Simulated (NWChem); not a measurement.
Single-point calculation of SiH$_{2}$O

System: SiH$_{2}$O.
Method: B97-D/6-31+G*, RKS, dispersion own D2 (NWChem 7.3.0).

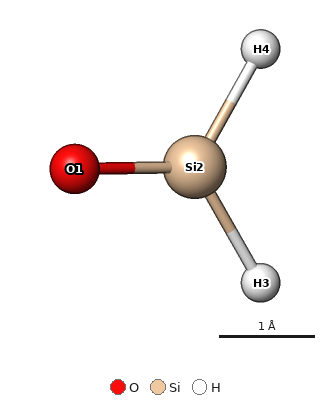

Fig. 1: The structure (ball-and-stick view, seen at a tilt; atoms are numbered from 1 in the order of the input). Bond lengths as drawn: H–Si 1.49 Å and O–Si 1.52 Å.

## The input
```
start work
memory 2200 mb
geometry noautosym nocenter noautoz
  O      2.430040    -3.282310     2.342430
  Si     2.332250    -3.847810     0.939520
  H      1.360060    -3.377980    -0.080650
  H      3.197300    -4.938220     0.420220
end
basis spherical bse
  * library 6-31+G*
end
dft
  xc becke97-d
  grid fine
  convergence energy 1e-08
  maxiter 100
  mulliken
  noprint "final vectors analysis"
end
task dft energy
```

Hardware: 1 thread of Intel Xeon (Granite Rapids), 16 GiB of memory available, shared host.

Launched with:
```bash
nwchem work.nw > work.out
```

## What the program printed
```
Northwest Computational Chemistry Package (NWChem) 7.3.0
             --------------------------------------------------------

           Job information
           ---------------

    nwchem branch   = 7.3.0
    use scalapack   = T
    input           = work.nw
    prefix          = work.
    data base       = ./work.db
    status          = startup
    nproc           =        1

           Memory information
           ------------------

    heap     =     72089600 doubles =      550.0 Mbytes
    stack    =     72089597 doubles =      550.0 Mbytes
    global   =    144179200 doubles =     1100.0 Mbytes (distinct from heap & stack)
    total    =    288358397 doubles =     2200.0 Mbytes
    verify   = yes
    hardfail = no

           Directory information
           ---------------------

  0 permanent = .
  0 scratch   = .

                                NWChem Input Module
                                -------------------

 Scaling coordinates for geometry "geometry" by  1.889725989
 (inverse scale =  0.529177249)

                             Geometry "geometry" -> ""
                             -------------------------

 Output coordinates in angstroms (scale by  1.889725989 to convert to a.u.)

  No.       Tag          Charge          X              Y              Z
 ---- ---------------- ---------- -------------- -------------- --------------
    1 O                    8.0000     2.43004000    -3.28231000     2.34243000
    2 Si                  14.0000     2.33225000    -3.84781000     0.93952000
    3 H                    1.0000     1.36006000    -3.37798000    -0.08065000
    4 H                    1.0000     3.19730000    -4.93822000     0.42022000

      Atomic Mass
      -----------

      O                 15.994910
      Si                27.976930
      H                  1.007825

 Effective nuclear repulsion energy (a.u.)      52.4847181425

            Nuclear Dipole moment (a.u.)
            ----------------------------
        X                 Y               Z
 ---------------- ---------------- ----------------
   107.0514276777  -167.1349631285    60.9101960844

            XYZ format geometry
            -------------------
     4
 geometry
 O                     2.43004000    -3.28231000     2.34243000
 Si                    2.33225000    -3.84781000     0.93952000
 H                     1.36006000    -3.37798000    -0.08065000
 H                     3.19730000    -4.93822000     0.42022000

 ==============================================================================
                                internuclear distances
 ------------------------------------------------------------------------------
       center one      |      center two      | atomic units |  angstroms
 ------------------------------------------------------------------------------
    2 Si               |   1 O                |     2.86436  |     1.51575
    3 H                |   2 Si               |     2.80714  |     1.48548
    4 H                |   2 Si               |     2.80736  |     1.48559
 ------------------------------------------------------------------------------
                         number of included internuclear distances:          3
 ==============================================================================

 ==============================================================================
                                 internuclear angles
 ------------------------------------------------------------------------------
        center 1       |       center 2       |       center 3       |  degrees
 ------------------------------------------------------------------------------
    1 O                |   2 Si               |   3 H                |   124.05
    1 O                |   2 Si               |   4 H                |   124.04
    3 H                |   2 Si               |   4 H                |   111.91
 ------------------------------------------------------------------------------
                            number of included internuclear angles:          3
 ==============================================================================

 Summary of "ao basis" -> "" (spherical)
 ------------------------------------------------------------------------------
       Tag                 Description            Shells   Functions and Types
 ---------------- ------------------------------  ------  ---------------------
 *                          6-31+G*                   on all atoms

                                 NWChem DFT Module
                                 -----------------

                      Basis "ao basis" -> "ao basis" (spherical)
                      -----
  [basis functions not shown]

 Summary of "ao basis" -> "ao basis" (spherical)
 ------------------------------------------------------------------------------
       Tag                 Description            Shells   Functions and Types
 ---------------- ------------------------------  ------  ---------------------
 O                          6-31+G*                  8       18   4s3p1d
 Si                         6-31+G*                 10       22   5s4p1d
 H                          6-31+G*                  2        2   2s

 Summary of "ao basis" -> "ao basis" (spherical)
 ------------------------------------------------------------------------------
       Tag                 Description            Shells   Functions and Types
 ---------------- ------------------------------  ------  ---------------------
 O                          6-31+G*                  8       18   4s3p1d
 Si                         6-31+G*                 10       22   5s4p1d
 H                          6-31+G*                  2        2   2s

  Caching 1-el integrals
  itol2e modified to match energy
  convergence criterion.
  tol_rho modified to match energy
  convergence criterion.

            General Information
            -------------------
          SCF calculation type: DFT
          Wavefunction type:  closed shell.
          No. of atoms     :     4
          No. of electrons :    24
           Alpha electrons :    12
            Beta electrons :    12
          Charge           :     0
          Spin multiplicity:     1
          Use of symmetry is: off; symmetry adaption is: off
          Maximum number of iterations: 100
          AO basis - number of functions:    44
                     number of shells:    22
          Convergence on energy requested:  1.00D-08
          Convergence on density requested:  1.00D-05
          Convergence on gradient requested:  5.00D-04

              XC Information
              --------------
                   Becke 97-D Method XC Functional
                  Becke 1997-D Exchange Functional  1.000
                Becke 1997-D Correlation Potential  1.000

             Grid Information
             ----------------
          Grid used for XC integration:  fine
          Radial quadrature: Mura-Knowles
          Angular quadrature: Lebedev.
          Tag              B.-S. Rad. Rad. Pts. Rad. Cut. Ang. Pts.
          ---              ---------- --------- --------- ---------
          O                   0.60       70          10.0       590
          Si                  1.10      123          10.0       770
          H                   0.35       60          10.0       590
          Grid pruning is: on
          Number of quadrature shells:   313
          Spatial weights used:  Erf1

          Convergence Information
          -----------------------
          Convergence aids based upon iterative change in
          total energy or number of iterations.
          Levelshifting, if invoked, occurs when the
          HOMO/LUMO gap drops below (HL_TOL):  1.00D-02
          DIIS, if invoked, will attempt to extrapolate
          using up to (NFOCK): 10 stored Fock matrices.

                    Damping( 0%)  Levelshifting(0.5)       DIIS
                  --------------- ------------------- ---------------
          dE  on:    start            ASAP                start
          dE off:    2 iters        100 iters           100 iters

      Screening Tolerance Information
      -------------------------------
          Density screening/tol_rho:  1.00D-11
          AO Gaussian exp screening on grid/accAOfunc:  18
          CD Gaussian exp screening on grid/accCDfunc:  20
          XC Gaussian exp screening on grid/accXCfunc:  20
          Schwarz screening/accCoul:  1.00D-09

      Dispersion Parameters
      ---------------------

          s6 scale factor :        1.250000000000
              vdW contrib :       -0.001113269403

      Superposition of Atomic Density Guess
      -------------------------------------

 Sum of atomic energies:        -364.57098496

      Non-variational initial energy
      ------------------------------

 Total energy =    -364.832241
 1-e energy   =    -608.493003
 2-e energy   =     191.176043
 HOMO         =      -0.391352
 LUMO         =      -0.055048

   Time after variat. SCF:      0.1

     ---------------------------------------------
      Total Density - Mulliken Population Analysis
     ---------------------------------------------

    Atom       Charge   Shell Charges
 -----------   ------   -------------------------------------------------------
    1 O    8     9.09   2.00  0.97  3.25  0.95  1.95 -0.11  0.07  0.01
    2 Si  14    12.86   2.00  2.00  5.97  0.91  1.19  0.35  0.19  0.02  0.06  0.17
    3 H    1     1.03   0.45  0.58
    4 H    1     1.03   0.45  0.58
   Time prior to 1st pass:      0.1

 Grid_pts file          = ./work.gridpts.0
 Record size in doubles =  12289        No. of grid_pts per rec  =   3070
 Max. records in memory =     88        Max. recs in file   = *********

           Memory utilization after 1st SCF pass:
           Heap Space remaining (MW):       37.45            37450976
          Stack Space remaining (MW):       72.09            72089220

   convergence    iter        energy       DeltaE   RMS-Dens  Diis-err    time
 ---------------- ----- ----------------- --------- --------- ---------  ------
 d= 0,ls=0.0,diis     1   -365.6844911007 -4.18D+02  2.35D-01  1.04D+00     0.4
 d= 0,ls=0.0,diis     2   -363.0048074948  2.68D+00  2.26D-01  1.88D+01     0.7
 d= 0,ls=0.0,diis     3   -365.8298145797 -2.83D+00  3.23D-03  3.38D-02     1.0
 d= 0,ls=0.0,diis     4   -365.8324284926 -2.61D-03  1.61D-03  7.51D-03     1.3
 d= 0,ls=0.0,diis     5   -365.8333566189 -9.28D-04  7.36D-04  7.10D-04     1.6
  Resetting Diis
 d= 0,ls=0.0,diis     6   -365.8334535659 -9.69D-05  1.33D-04  2.73D-05     1.9
 d= 0,ls=0.0,diis     7   -365.8334579381 -4.37D-06  2.03D-05  9.58D-08     2.2
 d= 0,ls=0.0,diis     8   -365.8334579413 -3.19D-09  1.20D-05  1.00D-07     2.5
 d= 0,ls=0.0,diis     9   -365.8334579411  2.14D-10  5.14D-06  1.31D-07     2.8

         Total DFT energy =     -365.833457941089
      One electron energy =     -610.336410650735
           Coulomb energy =      222.220072113238
    Exchange-Corr. energy =      -30.200724276642
 Nuclear repulsion energy =       52.484718142454

    Dispersion correction =       -0.001113269403

 Numeric. integr. density =       23.999999503939

     Total iterative time =      2.6s

     ---------------------------------------------
      Total Density - Mulliken Population Analysis
     ---------------------------------------------

    Atom       Charge   Shell Charges
 -----------   ------   -------------------------------------------------------
    1 O    8     8.48   2.00  0.94  2.84  0.96  1.62 -0.04  0.15  0.02
    2 Si  14    13.40   2.00  2.00  5.97  0.98  1.72  0.27  0.14  0.02  0.06  0.25
    3 H    1     1.06   0.51  0.54
    4 H    1     1.06   0.51  0.54

     -------------------------------------------
      Total Density - Lowdin Population Analysis
     -------------------------------------------

    Atom       Charge   Shell Charges
 -----------   ------   -------------------------------------------------------
    1 O    8     8.73   1.99  0.89  2.67  0.69  1.82  0.17  0.48  0.03
    2 Si  14    13.30   2.00  1.97  5.88  0.62  1.48  0.28  0.53  0.10  0.10  0.33
    3 H    1     0.99   0.49  0.49
    4 H    1     0.99   0.49  0.49

 center of mass
 --------------
 x =   4.46715038 y =  -6.92532336 z =   2.63376472

 moments of inertia (a.u.)
 ------------------
         101.089510228944           2.832067514089          -7.427004090111
           2.832067514089          89.731075345610         -31.971109116934
          -7.427004090111         -31.971109116934          24.311151183920

     Multipole analysis of the density
     ---------------------------------

     L   x y z        total         alpha         beta         nuclear
     -   - - -        -----         -----         ----         -------
     0   0 0 0     -0.000000    -12.000000    -12.000000     24.000000

     1   1 0 0     -0.091247    -53.571337    -53.571337    107.051428
     1   0 1 0     -0.527191     83.303886     83.303886   -167.134963
     1   0 0 1     -1.307979    -31.109087    -31.109087     60.910196

     2   2 0 0    -14.494997   -249.124088   -249.124088    483.753179
     2   1 1 0     -0.949742    374.181826    374.181826   -749.313394
     2   1 0 1     -6.570476   -141.571501   -141.571501    276.572527
     2   0 2 0     -6.574865   -591.199289   -591.199289   1175.823713
     2   0 1 1      6.679121    206.752166    206.752166   -406.825211
     2   0 0 2    -22.656813   -112.097923   -112.097923    201.539033

 Task  times  cpu:        2.7s     wall:        2.7s
 Total times  cpu:        2.8s     wall:        2.8s
```

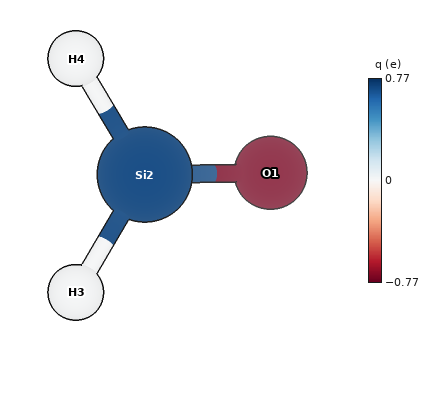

Fig. 2: Löwdin charges, as the colour of each atom (ball-and-stick view, seen at an oblique angle; atoms are numbered from 1 in the order of the input). By element: O −0.73, Si +0.70 and H +0.01 e.

## Results in brief

```tsv
quantity	value
outcome	converged
total energy	−365.833458 hartree
dispersion energy	−0.001113 hartree
basis functions	44
dipole moment	3.59 D
wall time	3.6 s
peak memory	0.11 GiB
```
